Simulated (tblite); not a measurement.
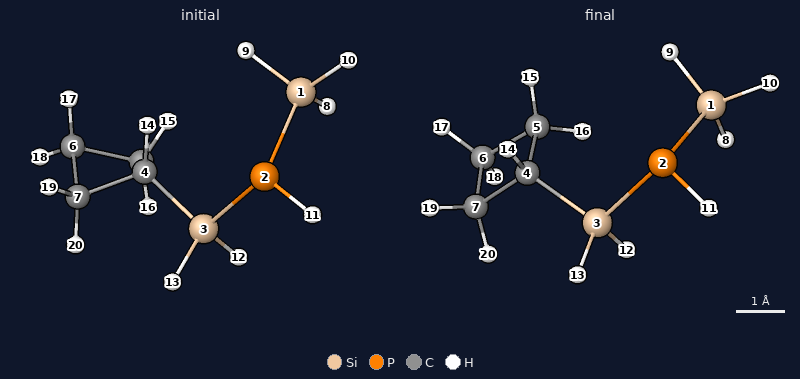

The structure of C4H13PSi2 before (left) and after (right) a relaxation, at one scale.

Style: ball-and-stick. Shown at a tilt.

Level of theory: GFN2-xTB geometry optimisation, gas phase (tblite). 

### Describe what moved and what it gained.

After 190 geometry steps the energy has fallen by 96.1 kJ/mol. The atom that moves furthest after the best rigid fit is H16 (1.91 Å). By element the largest moves are H 1.91 Å, C 1.04 Å, Si 0.56 Å, P 0.31 Å. Among the contacts that change: P2–H11 1.438 → 1.379 Å, Si3–C4 1.851 → 1.897 Å, P2–Si3 2.194 → 2.235 Å, C4–C5 1.507 → 1.543 Å. Among the angles between lasting bonds that change: Si3–P2–H11 113.6° → 94.3°, Si1–P2–H11 113.8° → 95.5°, H17–C6–H18 116.5° → 108.6°. Among other motions, torsion angles change about Si3–C4 by about 45°, C5–C6 by about 35°, C6–C7 by about 30°.

The GFN2-xTB geometry optimisation behind this (20 atoms in its input) needed 6.3 s of wall time on one thread of Intel Xeon at 2.5 GHz, with a peak memory of 0.18 GiB. The host was shared with other jobs.
